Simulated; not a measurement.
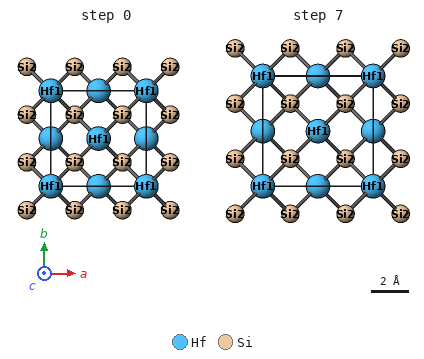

The structure of solid HfSi (built on the zinc blende_216 type) (coarse preliminary run) before (left) and after (right) a relaxation, at one scale.

Style: ball-and-stick. Shown: the conventional cell (4 times the calculation's cell), along the c axis. Lengths and directions refer to the drawn axes.

Case: zinc blende type (F-43m, No. 216).

These are results of DFT PBE, scalar-relativistic, plane waves, PAW, not measurements. Set-up: plane-wave cutoff 420 eV; k-point mesh 6 × 6 × 6; occupations gaussian; smearing width 0.1 eV; no spin polarisation; cell and atoms relaxed; force threshold 0.04 eV/Å; at most 70 steps.

Q: Summarise the run.

A: The energy falls by 2.548 eV per cell of the calculation in 5 accepted moves (7 points after the start). All forces vanish by symmetry, so only the cell relaxes. The pressure goes from 57.38 to 0.24 GPa. At 2 points the geometry stayed and the basis and grid were re-selected for the new cell (energy shift of 40.2 meV per cell of the calculation at most each time). The atoms keep their places relative to the cell (all moves are under 0.005 Å). The volume changes by +54.1 %, with a = b = c 5.236 → 6.048 Å (+15.5 %). Near-neighbour distances that change, for instance: Hf1–Si2 2.267 → 2.619 Å. The space group stays F-43m (No. 216). The run took 14 s on 1 thread of Arm Neoverse V2, on a shared host, peak memory 0.32 GiB.
